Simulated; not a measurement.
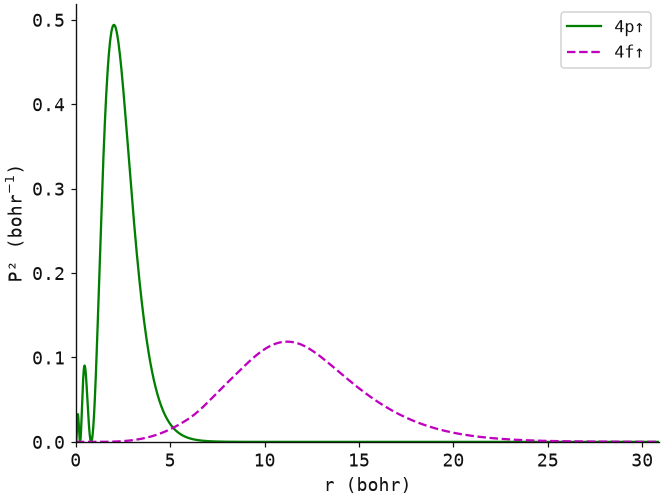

The germanium ion Ge⁺ in the configuration [Ar] 3d9.75 4s2 4p1 4f0.25 (3d: 5 up, 4.75 down, 4p: 1 up, 0 down, 4f: 0.25 up, 0 down). The calculation used the in-house radial solver at this level: scalar-relativistic Kohn-Sham, AM05, spin-polarised, spherical densities, point nucleus.

```
Z 32
configuration [Ar] 3d9.75 4s2 4p1 4f0.25
relativity scalar-relativistic
functional am05,am05
spin polarised
nucleus point
c 137.035999084
```

Launched within a batch that task.json describes:
```bash
python run_ks.py task.json out
```

The plot shows the radial probability densities P² of 4f up and 4p up.

Describe it and give its main numbers.

Answer. 4p up: outer maximum at 2.02 bohr, ⟨r⟩ = 2.42 bohr, 2 nodes, eigenvalue −13.6 eV; 4f up: outer maximum at 11.1 bohr, ⟨r⟩ = 11.9 bohr, 0 nodes, eigenvalue −1.77 eV.

Run time: the run behind this took 0.29 s of wall time on one thread (processor not recorded).
